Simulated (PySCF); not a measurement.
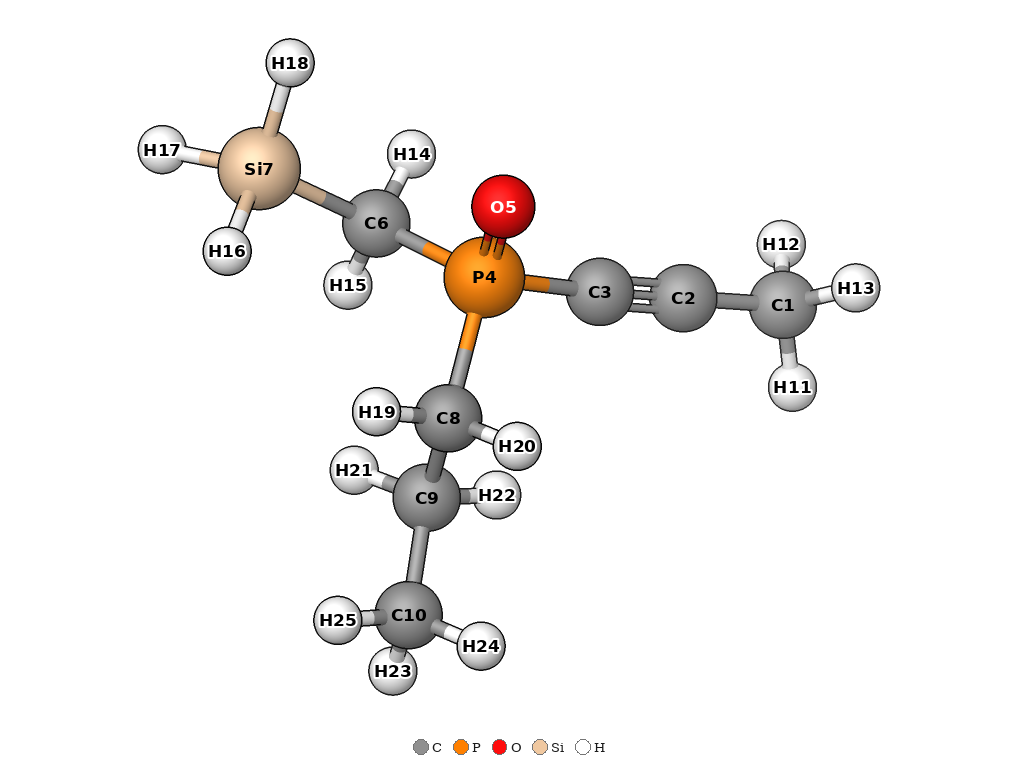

Computed geometry: PBE0-D3(BJ)/def2-SVP optimisation. No frequency run is at hand to confirm it as a minimum. Method: GIAO PBE0/pcSseg-1 NMR shielding, non-relativistic, gas phase (PySCF 2.14.0), and the same with a continuum solvent (IEF-PCM, Bondi radii x 1.2, gas-phase geometry).

How do dipole (D), HOMO–LUMO gap (eV), σ(O5) (ppm), σ(P4) (ppm), σ(C2) (ppm) change in dichloromethane (ε = 8.9), water (ε = 78.4)?

```
         medium  dipole (D)  HOMO–LUMO gap (eV)  σ(O5) (ppm)  σ(P4) (ppm)  σ(C2) (ppm)
      gas phase        5.11                7.35        210.9        320.4         78.5
dichloromethane        6.54                7.62        230.1        312.4         73.2
          water        6.85                7.65        233.5        310.8         72.2
```

Time and hardware: 3 timed runs behind this (PBE0/pcSseg-1 NMR shielding; inputs of 25 atoms) took 2.1 to 2.5 min of wall time each, on one thread of Intel Xeon Platinum 8259CL. The hosts were shared with other jobs.
